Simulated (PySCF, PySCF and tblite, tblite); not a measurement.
**C₄H₁₁O+: a path driven as pyramidal inversion, and NMR exchange**

Aim: the barrier and rate of pyramidal inversion in C₄H₁₁O+ (`CC[O+](C)C`), and what it does to NMR lines.

Computed with tblite 0.8.0 (tight binding) and PySCF 2.14.0 (DFT, with response routines of our own); each step states its level. Atoms count from 0 throughout.

## (1) The starting structure

16 atoms, charge 1, multiplicity 1; geometry from: force field or distance geometry start.

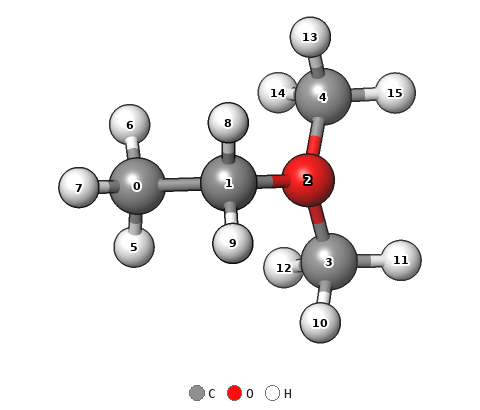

The starting geometry (carbon grey, oxygen red, hydrogen white), atoms numbered.

## (2) GFN2-xTB relaxation, start minimum

Job settings and geometry (Å):

```
{"job": {"xc": "GFN2-xTB", "basis": "xTB", "kind": "relax"}, "charge": 1, "multiplicity": 1}
C      1.709500    -0.139000     0.207000
C      0.782100     0.381800    -0.903300
O     -0.592800     0.194800    -0.625600
C     -1.072900    -1.131500    -0.661600
C     -1.147100     0.999300     0.413000
H      1.565400    -1.210900     0.369900
H      1.516400     0.379100     1.153500
H      2.753600     0.039500    -0.060400
H      0.981800     1.441200    -1.060400
H      1.026800    -0.125800    -1.833400
H     -0.661200    -1.676300    -1.514700
H     -2.166200    -1.145600    -0.751000
H     -0.802500    -1.662500     0.276900
H     -0.781800     2.030200     0.317500
H     -0.878900     0.611900     1.390500
H     -2.239800     1.022900     0.330300
```

On the command line:

```sh
$ OMP_NUM_THREADS=1 python ens_run.py task.json out
```

One launch serves the whole session.

The log of the run:

```text
step      E/eV     max force
  0    -483.52392    1.870
  1    -483.62669    0.995
  2    -483.65223    0.322
  3    -483.65616    0.157
  4    -483.65875    0.120
  5    -483.66009    0.138
  6    -483.66149    0.126
  7    -483.66263    0.097
  8    -483.66367    0.084
  9    -483.66453    0.081
 10    -483.66527    0.064
 11    -483.66580    0.051
 12    -483.66612    0.035
 13    -483.66631    0.028
 14    -483.66645    0.040
 15    -483.66659    0.044
 16    -483.66672    0.034
 17    -483.66683    0.022
 18    -483.66691    0.025
 19    -483.66700    0.028
 20    -483.66709    0.024
 21    -483.66717    0.019
 22    -483.66722    0.018
 23    -483.66725    0.014
 24    -483.66729    0.013
 25    -483.66732    0.012
 26    -483.66734    0.009
 27    -483.66735    0.007
 28    -483.66735    0.007
 29    -483.66736    0.008
 30    -483.66737    0.008
 31    -483.66738    0.007
 32    -483.66738    0.008
 33    -483.66740    0.011
 34    -483.66741    0.008
 35    -483.66741    0.004
 36    -483.66741    0.003
 37    -483.66741    0.004
 38    -483.66741    0.003
 39    -483.66742    0.004
 40    -483.66742    0.003
 41    -483.66742    0.003
 42    -483.66742    0.005
 43    -483.66742    0.007
 44    -483.66743    0.006
 45    -483.66743    0.006
 46    -483.66744    0.005
 47    -483.66744    0.006
 48    -483.66744    0.005
 49    -483.66745    0.003
 50    -483.66745    0.002
```

Relaxing gained 0.144 eV and moved the atoms by 0.04 Å on average (rms).

## (3) Relaxed scan, inversion

Job settings and geometry (Å):

```
{"job": {"xc": "GFN2-xTB", "basis": "xTB", "coordinate": [["t", [4, 1, 3, 2], 0.3333333333333333], ["t", [1, 3, 4, 2], 0.3333333333333333], ["t", [3, 4, 1, 2], 0.3333333333333333]], "kind": "drive"}, "charge": 1, "multiplicity": 1}
C      1.680466    -0.144865     0.223171
C      0.816535     0.382714    -0.901957
O     -0.634033     0.237208    -0.706027
C     -1.072247    -1.136515    -0.647312
C     -1.144073     0.999227     0.408334
H      1.553984    -1.213787     0.372698
H      1.501401     0.377690     1.159012
H      2.719168     0.024084    -0.049083
H      0.978954     1.452441    -1.052935
H      1.032139    -0.136008    -1.838962
H     -0.661560    -1.666967    -1.505201
H     -2.159898    -1.141196    -0.717294
H     -0.763340    -1.624656     0.278088
H     -0.786228     2.023908     0.318751
H     -0.836977     0.577211     1.366292
H     -2.231889     0.998456     0.340729
```

The log of the run:

```text
point  coordinate     E/eV
  0     23.700     -483.62995
  1     16.900     -483.53419
  2      9.200     -483.41803
  3      0.900     -483.32906
  4     -8.700     -483.38466
  5    -16.500     -483.47624
  6    -23.500     -483.55911
  7    -29.700     -483.59377
```

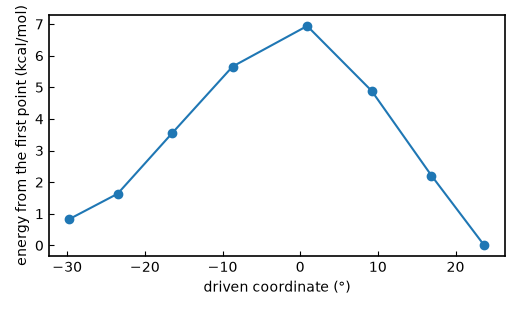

Energy along the scan.

## (4) Nudged elastic band, leg 1

Changed since step 3:

```diff
@@ -1,2 +1,2 @@
-{"job": {"xc": "GFN2-xTB", "basis": "xTB", "coordinate": [["t", [4, 1, 3, 2], 0.3333333333333333], ["t", [1, 3, 4, 2], 0.3333333333333333], ["t", [3, 4, 1, 2], 0.3333333333333333]], "kind": "drive"}, "charge": 1, "multiplicity": 1}
+{"job": {"xc": "GFN2-xTB", "basis": "xTB", "kind": "neb"}, "charge": 1, "multiplicity": 1}
 C      1.680466    -0.144865     0.223171
```

The log of the run:

```text
image   E - E0 / eV
  0       0.0000
  1       0.1101
  2       0.3507
  3       0.1263
  4       0.0619
  5       0.0295
  6       0.0154
```

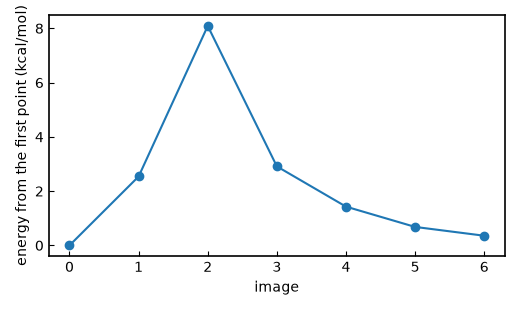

Energy along the band.

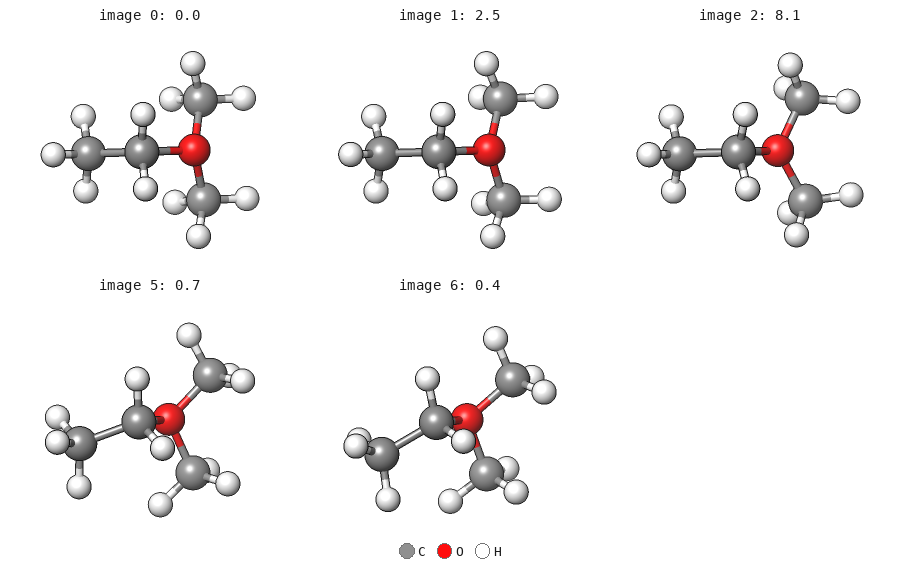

Images along the band, with energies in kcal/mol.

## (5) Saddle search, leg 1

Job settings and geometry (Å):

```
{"job": {"xc": "GFN2-xTB", "basis": "xTB", "kind": "saddle"}, "charge": 1, "multiplicity": 1}
C      1.919447    -0.100872     0.337377
C      0.836117     0.337207    -0.627560
O     -0.460854     0.000034    -0.032496
C     -1.159122    -1.188377    -0.447669
C     -1.232723     1.012754     0.638783
H      1.870829    -1.173329     0.507990
H      1.813906     0.411271     1.290719
H      2.896514     0.135924    -0.070940
H      0.863858     1.414512    -0.805375
H      0.918685    -0.175279    -1.588250
H     -0.641911    -1.636966    -1.294743
H     -2.183589    -0.949672    -0.739293
H     -1.169572    -1.894491     0.386114
H     -0.753495     1.981609     0.507727
H     -1.272612     0.769586     1.703697
H     -2.245478     1.056088     0.233920
```

The log of the run:

```text
step      E/eV     max force
  0    -483.31674   0.0612
  1    -483.31852   0.1278
  2    -483.31723   0.0428
  3    -483.32114   0.0870
  4    -483.31868   0.0251
  5    -483.32084   0.0351
  6    -483.32286   0.0262
  7    -483.32555   0.0592
  8    -483.32385   0.0225
  9    -483.32517   0.0292
 10    -483.32631   0.0337
 11    -483.32769   0.0233
 12    -483.32940   0.0353
 13    -483.33087   0.0284
 14    -483.33307   0.0577
 15    -483.33181   0.0252
 16    -483.33302   0.0185
 17    -483.33445   0.0391
 18    -483.33584   0.0265
 19    -483.33754   0.0477
 20    -483.33885   0.1129
 21    -483.33817   0.0262
 22    -483.33888   0.0222
 23    -483.33986   0.0255
 24    -483.34061   0.0472
 25    -483.34086   0.0677
 26    -483.34126   0.0272
 27    -483.34138   0.0163
 28    -483.34141   0.0079
 29    -483.34141   0.0051
 30    -483.34141   0.0000
lowest wavenumbers (cm-1): -333.3 34.0 66.2 130.9 204.2 304.8
```

Point group Cs; 1 imaginary mode, 333i cm⁻¹, carried by O2. It was not shown to link both ends.

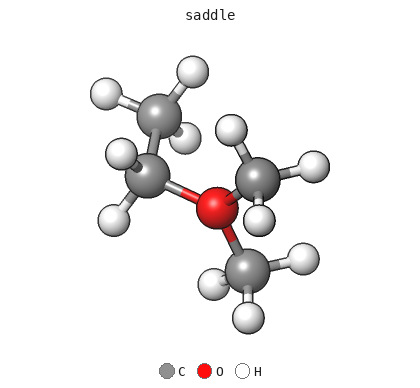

The saddle point.

## (6) Saddle search, leg 1

Job settings and geometry (Å):

```
{"job": {"xc": "GFN2-xTB", "basis": "xTB", "kind": "saddle"}, "charge": 1, "multiplicity": 1}
C      1.882034    -0.122575     0.373163
C      0.842408     0.337686    -0.628069
O     -0.515179     0.064863    -0.166058
C     -1.151717    -1.186471    -0.468990
C     -1.222606     1.029639     0.628264
H      1.824623    -1.194875     0.540117
H      1.769906     0.390826     1.324344
H      2.870169     0.104103    -0.017161
H      0.905513     1.414948    -0.798384
H      0.957353    -0.177446    -1.584399
H     -0.710364    -1.591684    -1.378805
H     -2.214707    -1.012661    -0.638135
H     -1.022181    -1.896936     0.351232
H     -0.826017     2.020606     0.410965
H     -1.110748     0.814048     1.693835
H     -2.278488     1.005930     0.358081
```

The log of the run:

```text
step      E/eV     max force
  0    -483.32906   0.5697
  1    -483.38729   0.4757
  2    -483.44295   0.3553
  3    -483.48872   0.3503
  4    -483.53619   0.3720
  5    -483.56073   0.4625
  6    -483.59012   0.2693
  7    -483.61507   0.2596
  8    -483.62626   0.1958
  9    -483.63183   0.1728
 10    -483.63172   0.2810
 11    -483.64347   0.1349
 12    -483.64354   0.3292
 13    -483.64767   0.0758
 14    -483.65079   0.1074
 15    -483.65221   0.1284
 16    -483.65391   0.0652
 17    -483.64954   0.1164
 18    -483.65540   0.0431
 19    -483.65607   0.0597
 20    -483.65471   0.0511
 21    -483.65253   0.0586
 22    -483.64869   0.1030
 23    -483.64574   0.1721
 24    -483.65016   0.1490
 25    -483.65329   0.1935
 26    -483.65710   0.0849
 27    -483.65561   0.1339
 28    -483.65239   0.1215
 29    -483.65429   0.0433
 30    -483.65564   0.1917
 31    -483.65645   0.0322
 32    -483.65751   0.0539
 33    -483.65707   0.0668
 34    -483.65542   0.0922
 35    -483.65483   0.0854
 36    -483.65355   0.0423
 37    -483.64725   0.0770
 38    -483.63957   0.1397
 39    -483.64570   0.0578
 40    -483.64296   0.0474
 41    -483.63693   0.0433
 42    -483.62805   0.0770
 43    -483.61765   0.1671
 44    -483.62746   0.0541
 45    -483.62795   0.0582
 46    -483.62509   0.0497
 47    -483.61853   0.1271
 48    -483.62364   0.0452
 49    -483.62106   0.0633
 50    -483.61723   0.0540
 51    -483.61696   0.0504
 52    -483.61239   0.1503
 53    -483.61769   0.0505
 54    -483.61790   0.0520
 55    -483.61752   0.0527
 56    -483.61766   0.0523
 57    -483.61715   0.0577
 58    -483.61488   0.0562
 59    -483.61426   0.1661
 60    -483.61428   0.0548
 61    -483.61423   0.0535
 62    -483.61250   0.0531
 63    -483.61155   0.0666
 64    -483.60935   0.1312
 65    -483.61585   0.0636
 66    -483.61957   0.0559
 67    -483.62419   0.0676
 68    -483.62851   0.0802
 69    -483.63289   0.0874
 70    -483.63715   0.0870
lowest wavenumbers (cm-1): 93.4 177.1 194.7 254.5 290.1 391.8
```

The run did not converge, so its numbers are no properties of the molecule.

Point group C1; 0 imaginary modes.

## (7) DFT refinement, start: B3LYP-D3(BJ)/def2-SVP

Job settings and geometry (Å):

```
{"job": {"xc": "B3LYP", "basis": "def2-SVP", "kind": "refine"}, "charge": 1, "multiplicity": 1}
C      1.680466    -0.144865     0.223171
C      0.816535     0.382714    -0.901957
O     -0.634033     0.237208    -0.706027
C     -1.072247    -1.136515    -0.647312
C     -1.144073     0.999227     0.408334
H      1.553984    -1.213787     0.372698
H      1.501401     0.377690     1.159012
H      2.719168     0.024084    -0.049083
H      0.978954     1.452441    -1.052935
H      1.032139    -0.136008    -1.838962
H     -0.661560    -1.666967    -1.505201
H     -2.159898    -1.141196    -0.717294
H     -0.763340    -1.624656     0.278088
H     -0.786228     2.023908     0.318751
H     -0.836977     0.577211     1.366292
H     -2.231889     0.998456     0.340729
```

The log of the run:

```text
step      E/eV     max force
  0     -6362.49377   1.3873
  1     -6362.62695   0.3211
  2     -6362.63165   0.0970
  3     -6362.63242   0.0362
  4     -6362.63257   0.0143
```

Wall time 33 s (1 thread of Intel Xeon 6975P-C, shared host); peak memory 0.55 GiB.

The energy fell by 0.139 eV, and the atoms moved 0.08 Å (root mean square).

**DFT refinement, saddle of leg 1: B3LYP-D3(BJ)/def2-SVP**

Job settings and geometry (Å):

```
{"job": {"xc": "B3LYP", "basis": "def2-SVP", "kind": "refine"}, "charge": 1, "multiplicity": 1}
C      1.917686    -0.072744     0.275102
C      0.817776     0.359836    -0.671304
O     -0.503553     0.046893    -0.128014
C     -1.156111    -1.201348    -0.404491
C     -1.231029     0.987800     0.675635
H      1.894375    -1.145998     0.445638
H      1.841654     0.438775     1.231170
H      2.878272     0.177976    -0.166279
H      0.839450     1.437621    -0.847293
H      0.892037    -0.150294    -1.634302
H     -0.472976    -1.844579    -0.954863
H     -2.055038    -1.026689    -1.001077
H     -1.426242    -1.687925     0.535212
H     -0.599411     1.851971     0.869458
H     -1.502241     0.523071     1.626005
H     -2.134648     1.305634     0.149403
```

The log of the run:

```text
step      E/eV     max force
  0     -6362.46794   1.3058
  1     -6362.54430   0.3209
  2     -6362.54681   0.0829
  3     -6362.54673   0.0885
  4     -6362.54693   0.0769
  5     -6362.54703   0.0576
  6     -6362.54726   0.0383
  7     -6362.54729   0.0151
```

Run time: 51 s. Hardware: 1 thread of Intel Xeon 6975P-C, shared host; peak memory 0.58 GiB.

The energy fell by 0.079 eV, and the atoms moved 0.05 Å (root mean square).

## (8) DFT refinement, end: B3LYP-D3(BJ)/def2-SVP

Job settings and geometry (Å):

```
{"job": {"xc": "B3LYP", "basis": "def2-SVP", "kind": "refine"}, "charge": 1, "multiplicity": 1}
C      1.962156    -0.330293    -0.334239
C      0.741454     0.547106    -0.525351
O     -0.404490     0.039021     0.246756
C     -0.877552    -1.235279    -0.238897
C     -1.477569     1.002098     0.300570
H      1.903667    -1.260216    -0.892213
H      2.117762    -0.546907     0.719723
H      2.832527     0.212224    -0.694104
H      0.940395     1.544094    -0.127438
H      0.459282     0.626580    -1.579879
H     -0.062507    -1.952953    -0.174028
H     -1.234024    -1.162454    -1.268605
H     -1.686994    -1.567271     0.409993
H     -1.097494     1.918203     0.751314
H     -2.265596     0.600246     0.936738
H     -1.877062     1.215067    -0.693247
```

The log of the run:

```text
step      E/eV     max force
  0     -6362.47680   1.5835
  1     -6362.60551   0.2250
  2     -6362.61178   0.1660
  3     -6362.61115   0.1939
  4     -6362.61364   0.0320
  5     -6362.61392   0.0342
  6     -6362.61401   0.0298
  7     -6362.61414   0.0214
  8     -6362.61427   0.0220
  9     -6362.61438   0.0128
```

It took 62 s on 1 thread of Intel Xeon 6975P-C, shared host; peak memory 0.56 GiB.

Relaxing gained 0.138 eV and moved the atoms by 0.13 Å on average (rms).

## (9) Shieldings, start: PBE0/pcSseg-1

Job settings and geometry (Å):

```
{"job": {"kind": "nmr", "xc": "PBE0", "basis": "pcSseg-1", "pop": false}, "charge": 1, "multiplicity": 1}
C      1.748305    -0.142737     0.219574
C      0.866299     0.376757    -0.885372
O     -0.602806     0.189267    -0.606743
C     -1.113352    -1.185298    -0.654803
C     -1.189205     1.034331     0.440145
H      1.641779    -1.226957     0.370803
H      1.584455     0.381609     1.172316
H      2.792725     0.042690    -0.078338
H      0.952851     1.458142    -1.048778
H      1.006194    -0.140912    -1.842683
H     -0.674512    -1.652263    -1.542800
H     -2.201716    -1.109933    -0.757473
H     -0.831244    -1.715730     0.264452
H     -0.803147     2.046760     0.280098
H     -0.909851     0.644734     1.428352
H     -2.274374     1.008483     0.289552
```

The log of the run:

```text
coarse grid: 12256 points
cycle   1  E = -233.5982295026  dE =  4.871e-01  |g| = 2.930e-01  |ddm| = 3.096e+00
cycle   2  E = -233.6046515079  dE = -6.422e-03  |g| = 2.360e-01  |ddm| = 4.552e-01
cycle   3  E = -233.6174942989  dE = -1.284e-02  |g| = 4.147e-02  |ddm| = 1.884e-01
cycle   4  E = -233.6178702102  dE = -3.759e-04  |g| = 9.221e-03  |ddm| = 2.973e-02
cycle   5  E = -233.6178791944  dE = -8.984e-06  |g| = 5.816e-03  |ddm| = 7.380e-03
cycle   6  E = -233.6178850143  dE = -5.820e-06  |g| = 6.237e-04  |ddm| = 3.153e-03
final grid: 115136 points
cycle   7  E = -233.6598800085  dE = -2.433e-05  |g| = 1.289e-02  |ddm| = 2.185e-02
cycle   8  E = -233.6598511224  dE =  2.889e-05  |g| = 1.851e-02  |ddm| = 1.498e-02
cycle   9  E = -233.6599115960  dE = -6.047e-05  |g| = 1.909e-03  |ddm| = 8.819e-03
cycle  10  E = -233.6599123999  dE = -8.039e-07  |g| = 1.032e-04  |ddm| = 1.348e-03
cycle  11  E = -233.6599124018  dE = -1.898e-09  |g| = 3.770e-05  |ddm| = 1.061e-04
cycle  12  E = -233.6599124021  dE = -2.974e-10  |g| = 1.249e-05  |ddm| = 3.470e-05
converged SCF energy = -233.6599124021

GIAO shielding tensors (ppm)
atom      isotropic    diamagn.    paramagn.     s11        s22        s33       span
  0 C      174.570     250.325     -75.755    161.492    178.574    183.644     22.151
  1 C       85.030     250.421    -165.390     36.426     49.587    169.079    132.653
  2 O      297.493     402.596    -105.103    226.482    325.329    340.667    114.185
  3 C      109.654     250.251    -140.596     62.597     82.516    183.850    121.253
  4 C      109.530     250.662    -141.133     62.298     82.423    183.868    121.570
  5 H       29.371      30.254      -0.883     24.993     28.293     34.829      9.836
  6 H       29.378      30.434      -1.057     24.994     28.305     34.833      9.839
  7 H       29.428      27.179       2.248     25.358     25.657     37.268     11.910
  8 H       26.513      30.774      -4.260     21.908     26.283     31.350      9.442
  9 H       26.507      30.647      -4.140     21.902     26.276     31.343      9.441
 10 H       27.165      29.529      -2.363     23.731     24.422     33.344      9.613
 11 H       26.883      28.829      -1.946     23.403     24.341     32.904      9.501
 12 H       26.905      30.816      -3.910     23.312     25.006     32.398      9.085
 13 H       27.157      29.828      -2.671     23.725     24.412     33.333      9.608
 14 H       26.894      31.049      -4.155     23.302     24.991     32.388      9.086
 15 H       26.879      29.047      -2.167     23.401     24.337     32.900      9.499
```

Run time: 8.9 s. Hardware: 1 thread of Intel Xeon 6975P-C, shared host; peak memory 0.7 GiB.

This run: HOMO -14.56 eV, LUMO -4.30 eV.

## (10) Shieldings, saddle of leg 1: PBE0/pcSseg-1

Job settings and geometry (Å):

```
{"job": {"kind": "nmr", "xc": "PBE0", "basis": "pcSseg-1", "pop": false}, "charge": 1, "multiplicity": 1}
C      1.924097    -0.072125     0.269959
C      0.841127     0.365909    -0.678083
O     -0.518238     0.044331    -0.123056
C     -1.164895    -1.238099    -0.397950
C     -1.251905     1.014711     0.688159
H      1.908178    -1.159496     0.436271
H      1.855672     0.445933     1.238089
H      2.896940     0.183975    -0.179407
H      0.809897     1.448945    -0.851593
H      0.862886    -0.145689    -1.648684
H     -0.444139    -1.850793    -0.949641
H     -2.063311    -1.047171    -1.000698
H     -1.414337    -1.705940     0.563290
H     -0.554665     1.822523     0.934349
H     -1.586780     0.505185     1.600764
H     -2.100528     1.387801     0.098229
```

The log of the run:

```text
coarse grid: 12256 points
cycle   1  E = -233.5951886229  dE =  4.902e-01  |g| = 2.843e-01  |ddm| = 3.095e+00
cycle   2  E = -233.6002817435  dE = -5.093e-03  |g| = 2.420e-01  |ddm| = 4.595e-01
cycle   3  E = -233.6137105301  dE = -1.343e-02  |g| = 3.591e-02  |ddm| = 1.858e-01
cycle   4  E = -233.6139881321  dE = -2.776e-04  |g| = 8.744e-03  |ddm| = 2.408e-02
cycle   5  E = -233.6139983632  dE = -1.023e-05  |g| = 5.687e-03  |ddm| = 9.069e-03
cycle   6  E = -233.6140038062  dE = -5.443e-06  |g| = 4.674e-04  |ddm| = 2.850e-03
final grid: 115136 points
cycle   7  E = -233.6564315125  dE = -2.272e-05  |g| = 1.351e-02  |ddm| = 2.150e-02
cycle   8  E = -233.6564021500  dE =  2.936e-05  |g| = 1.910e-02  |ddm| = 1.549e-02
cycle   9  E = -233.6564657690  dE = -6.362e-05  |g| = 1.860e-03  |ddm| = 9.007e-03
cycle  10  E = -233.6564665451  dE = -7.761e-07  |g| = 8.116e-05  |ddm| = 1.319e-03
cycle  11  E = -233.6564665463  dE = -1.151e-09  |g| = 3.826e-05  |ddm| = 9.028e-05
cycle  12  E = -233.6564665466  dE = -3.073e-10  |g| = 1.135e-05  |ddm| = 3.035e-05
converged SCF energy = -233.6564665466

GIAO shielding tensors (ppm)
atom      isotropic    diamagn.    paramagn.     s11        s22        s33       span
  0 C      170.106     248.607     -78.501    150.461    177.800    182.057     31.596
  1 C       82.081     250.064    -167.983     35.827     39.760    170.656    134.829
  2 O      315.968     407.673     -91.705    221.512    344.776    381.617    160.105
  3 C      108.821     248.738    -139.916     60.765     80.124    185.575    124.810
  4 C      109.122     248.691    -139.569     61.707     79.981    185.677    123.970
  5 H       29.276      29.763      -0.487     25.180     28.133     34.515      9.335
  6 H       29.275      29.754      -0.479     25.198     28.101     34.527      9.329
  7 H       29.481      26.893       2.588     25.393     25.681     37.369     11.975
  8 H       26.535      31.198      -4.663     22.134     26.334     31.138      9.004
  9 H       26.546      31.200      -4.654     22.147     26.358     31.133      8.986
 10 H       27.045      30.149      -3.105     23.520     24.801     32.813      9.292
 11 H       26.665      28.780      -2.114     23.403     23.737     32.856      9.453
 12 H       26.912      29.681      -2.769     23.771     23.970     32.994      9.222
 13 H       27.020      30.170      -3.151     23.446     24.822     32.791      9.344
 14 H       26.974      29.593      -2.620     23.833     24.033     33.055      9.221
 15 H       26.645      28.785      -2.140     23.356     23.732     32.847      9.491
```

It took 8.9 s on 1 thread of Intel Xeon 6975P-C, shared host; peak memory 0.71 GiB.

In short: HOMO -14.18 eV, LUMO -4.36 eV.

[end of part 1 of 2]
